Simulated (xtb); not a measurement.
**Property calculation of CH6AsCu**

The run: property calculation of CH6AsCu (Cu(AsH3)Me), multiplicity 3. Method and program: GFN1-xTB (xtb 6.7.1).

The geometry comes from this level: GFN2-xTB.

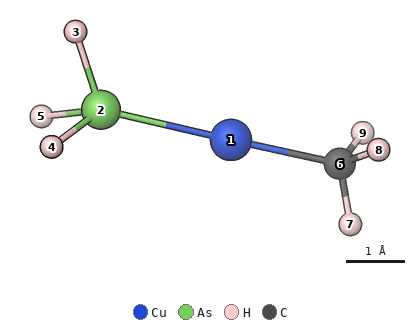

Fig. 1: The input geometry (ball-and-stick view, seen at a tilt; atoms are numbered from 1 in the order of the input). Sticks mark near contacts. Bond lengths as drawn: As–Cu 2.36 Å, As–H 1.48 Å, C–Cu 1.98 Å and C–H 1.09 Å.

## Results in brief

- outcome: converged
- electrons treated: 26
- total energy: −12.032978 hartree
- dispersion energy: −0.002373 hartree
- basis functions: 36
- dipole moment: 0.26 D
- hardware: 1 thread of Intel Xeon @ 2.90GHz (Ice Lake), 128 GiB of memory available, shared host
- peak memory: 0.067 GiB

## Input file (mol.coord)
```
$coord
     -0.027193158933     -0.049567516249     -0.560473871303  cu
     -0.042499940543     -0.090083244361      3.900791563714  as
      2.309415399644     -0.271704822199      5.412610257937  h
     -1.375361570764     -1.961743587235      5.504904481864  h
     -0.992881003140      2.074673620443      5.403879723241  h
      0.022979069675      0.056030379595     -4.294345926428  c
     -1.857922033948      0.083488100186     -5.150146196488  h
      0.980465502501     -1.559288614474     -5.157459436590  h
      0.983016632769      1.718214581555     -5.059741698686  h
$end
```

## File xcontrol
```
$chrg 0
$spin 2
$end
```

Command:
```bash
xtb mol.coord --lmo --json --gfn 1 --input xcontrol | tee run.log
```

## Log
```
* xtb version 6.7.1
   ID    Z sym.   atoms
    1   29 cu     1
    2   33 as     2
    3    1 h      3-5, 7-9
    4    6 c      6

           -------------------------------------------------
          |                Calculation Setup                |
           -------------------------------------------------

          program call               : xtb mol.coord --lmo --json --gfn 1 --input xcontrol
          coordinate file            : mol.coord
          omp threads                :                     1

           -------------------------------------------------
          |                 G F N 1 - x T B                 |
           -------------------------------------------------

      * Hamiltonian:
        H0-scaling (s, p, d)           1.850000    2.250000    2.000000
        zeta-weighting                 0.000000
      * Dispersion:
        s8                             2.400000
        a1                             0.630000
        a2                             5.000000
        s9                             0.000000
      * Repulsion:
        kExp                           1.500000
        rExp                           1.000000
      * Coulomb:
        alpha                          2.000000
        third order                    atomic
        anisotropic                    false
      * Halogen bond correction:
        rad-scale                      1.300000
        damping                        0.440000

          ...................................................
          :                      SETUP                      :
          :.................................................:
          :  # basis functions                  36          :
          :  # atomic orbitals                  34          :
          :  # shells                           20          :
          :  # electrons                        26          :
          :  # halogen bonds                     0          :
          :  max. iterations                   250          :
          :  Hamiltonian                  GFN1-xTB          :
          :  restarted?                      false          :
          :  GBSA solvation                  false          :
          :  PC potential                    false          :
          :  electronic temp.          300.0000000     K    :
          :  accuracy                    1.0000000          :
          :  -> integral cutoff          0.2500000E+02      :
          :  -> integral neglect         0.1000000E-07      :
          :  -> SCF convergence          0.1000000E-05 Eh   :
          :  -> wf. convergence          0.2000000E-04 e    :
          :  Broyden damping             0.4000000          :
          :  net charge                          0          :
          :  unpaired electrons                  2          :
          ...................................................

 iter      E             dE          RMSdq      gap      omega  full diag
   1    -12.0004398 -0.120004E+02  0.833E+00    0.02       0.0  T
   2    -11.9707862  0.296535E-01  0.529E+00    0.02       1.0  T
   3    -11.2117284  0.759058E+00  0.615E+00    0.02       1.0  T
   4    -12.0220104 -0.810282E+00  0.166E+00    0.01       1.0  T
   5    -12.1007422 -0.787318E-01  0.718E-01    0.02       1.0  T
   6    -12.1024757 -0.173351E-02  0.591E-01    0.02       1.0  T
   7    -12.1031246 -0.648871E-03  0.491E-01    0.02       1.0  T
   8    -12.1044465 -0.132192E-02  0.121E-01    0.02       1.0  T
   9    -12.1045599 -0.113325E-03  0.616E-02    0.02       1.0  T
  10    -12.1045938 -0.339850E-04  0.145E-02    0.02       2.3  T
  11    -12.1045957 -0.187803E-05  0.445E-03    0.02       7.5  T
  12    -12.1045959 -0.187373E-06  0.101E-04    0.02     329.1  T
  13    -12.1045959 -0.120721E-09  0.467E-05    0.02     713.1  T

   *** convergence criteria satisfied after 13 iterations ***

         #    Occupation            Energy/Eh            Energy/eV
      -------------------------------------------------------------
         1        2.0000           -0.7077859             -19.2598
       ...           ...                  ...                  ...
         8        2.0000           -0.4325945             -11.7715
         9        2.0000           -0.4235854             -11.5263
        10        2.0000           -0.4235851             -11.5263
        11        2.0000           -0.4224859             -11.4964
        12        2.0000           -0.4224810             -11.4963
        13        1.0000           -0.4006748             -10.9029
        14        0.5974           -0.2227175              -6.0605 (HOMO)
        15        0.4026           -0.2219674              -6.0400 (LUMO)
        16                         -0.1465691              -3.9883
        17                         -0.1118882              -3.0446
        18                         -0.1109700              -3.0196
        19                         -0.1050801              -2.8594
       ...                                ...                  ...
        34                          1.2016466              32.6985
      -------------------------------------------------------------
                  HL-Gap            0.0007501 Eh            0.0204 eV
             Fermi-level           -0.3167314 Eh           -8.6187 eV

 transition dipole moment (au) for excitation:          13          14
     X       Y       Z
   0.3894   0.4539   0.0364  total (au/Debye):    0.599   1.523
 dE (eV)             :    4.842
 oscillator strength :  0.60222E-01

 localization/xTB-IFF output generation
 averaging CT terms over            1  occ. levels
 averaging CT terms over            1  virt. levels
 dipole moment from electron density (au)
     X       Y       Z
  -0.0430  -0.0893   0.5268  total (Debye):    1.363
cpu  time for init local
 initialization of trafo matrix to unity

 converged in     19 iterations, threshold :   0.98501666D-06
 lmo centers(Z=2) and atoms on file <lmocent.coord>
 LMO Fii/eV  ncent    charge center   contributions...
    1 sigma -14.57   2.02   0.65874  -1.02110  -4.80001    6  C :  0.51    8  H :  0.49
    2 sigma -14.56   2.01  -1.22966   0.07160  -4.80208    6  C :  0.51    7  H :  0.49
    3 sigma -14.54   1.99   0.66241   1.16234  -4.75045    6  C :  0.51    9  H :  0.49
    4 sigma -14.15   2.00  -0.77411   1.50849   4.93485    5  H :  0.51    2  As:  0.49
    5 sigma -14.09   2.00   1.73105  -0.25792   4.96470    3  H :  0.52    2  As:  0.48
    6 sigma -13.79   1.98  -1.10626  -1.58937   5.13114    4  H :  0.56    2  As:  0.44
    7 sigma -12.08   1.67   0.00069   0.01896  -3.20733    6  C :  0.72    1  Cu:  0.29
    8 LP    -11.53   1.00   2.44102   0.40741  -0.17265    1  Cu:  1.00
    9 LP    -11.52   1.01   0.53806   2.41471  -0.20555    1  Cu:  1.00
   10 LP    -11.48   1.00   2.41542   0.65547  -0.25719    1  Cu:  1.00
   11 pi    -11.40   1.79  -0.71218  -0.82789   2.09040    2  As:  0.68    1  Cu:  0.32
   12 LP    -11.38   1.01   1.45375   2.02645  -0.09428    1  Cu:  1.00
   13 LP    -11.33   1.01   2.02534   1.25707  -0.15161    1  Cu:  0.99
   14 pi     -9.93   1.91   0.75531   0.90682   1.84252    2  As:  0.62    1  Cu:  0.37
 starting deloc pi regularization ...
 thr    2.2000000000000002      # pi deloc LMO           2
 files:
 coordprot.0/xtbscreen.xyz/xtblmoinfo/lmocent.coord
 with protonation site input, xtbdock and
 LMO center info written

 SCC (total)                   0 d,  0 h,  0 min,  0.020 sec
 SCC setup                      ...        0 min,  0.000 sec (  0.540%)
 Dispersion                     ...        0 min,  0.000 sec (  0.368%)
 classical contributions        ...        0 min,  0.000 sec (  0.102%)
 integral evaluation            ...        0 min,  0.002 sec ( 10.143%)
 iterations                     ...        0 min,  0.003 sec ( 15.391%)
 molecular gradient             ...        0 min,  0.003 sec ( 15.689%)
 printout                       ...        0 min,  0.012 sec ( 57.694%)

         :::::::::::::::::::::::::::::::::::::::::::::::::::::
         ::                     SUMMARY                     ::
         :::::::::::::::::::::::::::::::::::::::::::::::::::::
         :: total energy             -12.032978487336 Eh    ::
         :: gradient norm              0.049399571452 Eh/a0 ::
         :: HOMO-LUMO gap              0.020411220501 eV    ::
         ::.................................................::
         :: SCC energy               -12.104595905814 Eh    ::
         :: -> electrostatic           0.003052126144 Eh    ::
         :: repulsion energy           0.073990291308 Eh    ::
         :: dispersion energy         -0.002372872830 Eh    ::
         :: halogen bond corr.         0.000000000000 Eh    ::
         :: add. restraining           0.000000000000 Eh    ::
         :: total charge               0.000000000444 e     ::
         :::::::::::::::::::::::::::::::::::::::::::::::::::::

           -------------------------------------------------
          |                Property Printout                |
           -------------------------------------------------

    * Orbital Energies and Occupations

         #    Occupation            Energy/Eh            Energy/eV
      -------------------------------------------------------------
         1        2.0000           -0.7077859             -19.2598
         2        2.0000           -0.6118718             -16.6499
         3        2.0000           -0.5048968             -13.7389
         4        2.0000           -0.5047990             -13.7363
         5        2.0000           -0.4716295             -12.8337
         6        2.0000           -0.4714303             -12.8283
         7        2.0000           -0.4599803             -12.5167
         8        2.0000           -0.4325945             -11.7715
         9        2.0000           -0.4235854             -11.5263
        10        2.0000           -0.4235851             -11.5263
        11        2.0000           -0.4224859             -11.4964
        12        2.0000           -0.4224810             -11.4963
        13        1.0000           -0.4006748             -10.9029
        14        0.5974           -0.2227175              -6.0605 (HOMO)
        15        0.4026           -0.2219674              -6.0400 (LUMO)
        16                         -0.1465691              -3.9883
        17                         -0.1118882              -3.0446
        18                         -0.1109700              -3.0196
        19                         -0.1050801              -2.8594
        20                         -0.0651410              -1.7726
        21                         -0.0647456              -1.7618
        22                         -0.0634043              -1.7253
        23                         -0.0527776              -1.4362
        24                         -0.0523040              -1.4233
        25                          0.0873622               2.3772
       ...                                ...                  ...
        34                          1.2016466              32.6985
      -------------------------------------------------------------
                  HL-Gap            0.0007501 Eh            0.0204 eV
             Fermi-level           -0.3167314 Eh           -8.6187 eV

  Mulliken/CM5 charges         n(s)   n(p)   n(d)
     1cu    0.13511  0.23931   0.536  0.910  9.419
     2as    0.02440 -0.23114   1.670  2.894  0.411
     3h    -0.02429  0.04038   1.024  0.000  0.000
     4h    -0.02664  0.03798   1.027  0.000  0.000
     5h    -0.02350  0.04119   1.023  0.000  0.000
     6c    -0.19987 -0.38577   1.036  3.164  0.000
     7h     0.03836  0.08612   0.962  0.000  0.000
     8h     0.03892  0.08667   0.961  0.000  0.000
     9h     0.03751  0.08528   0.962  0.000  0.000

Wiberg/Mayer (AO) data.
largest (>0.10) Wiberg bond orders for each atom

 ---------------------------------------------------------------------------
     #   Z sym  total        # sym  WBO       # sym  WBO       # sym  WBO
 ---------------------------------------------------------------------------
     1  29 cu   2.023 --     2 as   0.982     6 c    0.848
     2  33 as   3.741 --     1 cu   0.982     5 h    0.921     3 h    0.921
                             4 h    0.874
     3   1 h    0.976 --     2 as   0.921
     4   1 h    0.982 --     2 as   0.874
     5   1 h    0.974 --     2 as   0.921
     6   6 c    3.797 --     9 h    0.979     7 h    0.974     8 h    0.971
                             1 cu   0.848
     7   1 h    1.016 --     6 c    0.974
     8   1 h    1.009 --     6 c    0.971
     9   1 h    1.024 --     6 c    0.979
 ---------------------------------------------------------------------------

Topologies differ in total number of bonds
Writing topology from bond orders to xtbtopo.mol

 dipole moment from electron density (au)
     X       Y       Z
  -0.0149  -0.0296  -0.0975  total (Debye):    0.262

           -------------------------------------------------
          | TOTAL ENERGY              -12.032978487336 Eh   |
          | GRADIENT NORM               0.049399571452 Eh/α |
          | HOMO-LUMO GAP               0.020411220501 eV   |
           -------------------------------------------------

------------------------------------------------------------------------
------------------------------------------------------------------------
 total:
 *  cpu-time:     0 d,  0 h,  0 min,  0.033 sec
 * ratio c/w:     1.000 speedup
 SCF:
 *  cpu-time:     0 d,  0 h,  0 min,  0.020 sec
 * ratio c/w:     1.000 speedup
```

## File xtblmoinfo
```
9
29       -0.0271931589       -0.0495675162       -0.5604738713  0.1351025529E+00
33       -0.0424999405       -0.0900832444        3.9007915637  0.2440545956E-01
 1        2.3094153996       -0.2717048222        5.4126102579 -0.2428481190E-01
 1       -1.3753615708       -1.9617435872        5.5049044819 -0.2663714045E-01
 1       -0.9928810031        2.0746736204        5.4038797232 -0.2349613097E-01
 6        0.0229790697        0.0560303796       -4.2943459264 -0.1998768298E+00
 1       -1.8579220339        0.0834881002       -5.1501461965  0.3836018505E-01
 1        0.9804655025       -1.5592886145       -5.1574594366  0.3891643909E-01
 1        0.9830166328        1.7182145816       -5.0597416987  0.3751027693E-01
   14    0.53603790   -0.22196736   -0.22271746  -12.10459591
 1        0.6587446928       -1.0211031437       -4.8000063896
 1       -1.2296631336        0.0716013461       -4.8020787239
 1        0.6624096036        1.1623387337       -4.7504501343
 1       -0.7741081119        1.5084940195        4.9348478317
 1        1.7310509682       -0.2579202056        4.9647045135
 1       -1.1062632799       -1.5893667936        5.1311407089
 1        0.0006857386        0.0189596955       -3.2073299885
 2       -0.0260102134       -0.0500059351       -0.5603017211
 2       -0.0255281441       -0.0524384677       -0.5471673012
 2       -0.0291087609       -0.0478239618       -0.5584691167
 3       -0.7121828198       -0.8278909922        2.0903971195
 2        0.0364651382        0.0255084373       -0.5931634307
 2       -0.1105658934       -0.1455284804       -0.5821794271
 3        0.7553085089        0.9068201184        1.8425248861
  0.431641  0.458238  0.018656  0.056201  0.009819  0.004059  0.006080  0.001619  0.013688
  0.430497  0.458640  0.038028  0.000468  0.046871  0.003965  0.008262  0.012797  0.000473
```

## Standard error
```
normal termination of xtb
```

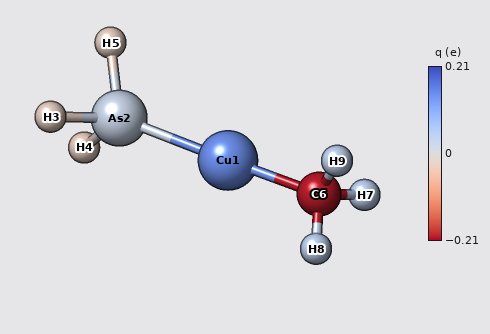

Fig. 2: Mulliken charges, as the colour of each atom (ball-and-stick view, seen at a tilt; atoms are numbered from 1 in the order of the input). By element: Cu +0.14, As +0.02, H −0.03 to +0.04 and C −0.20 e.
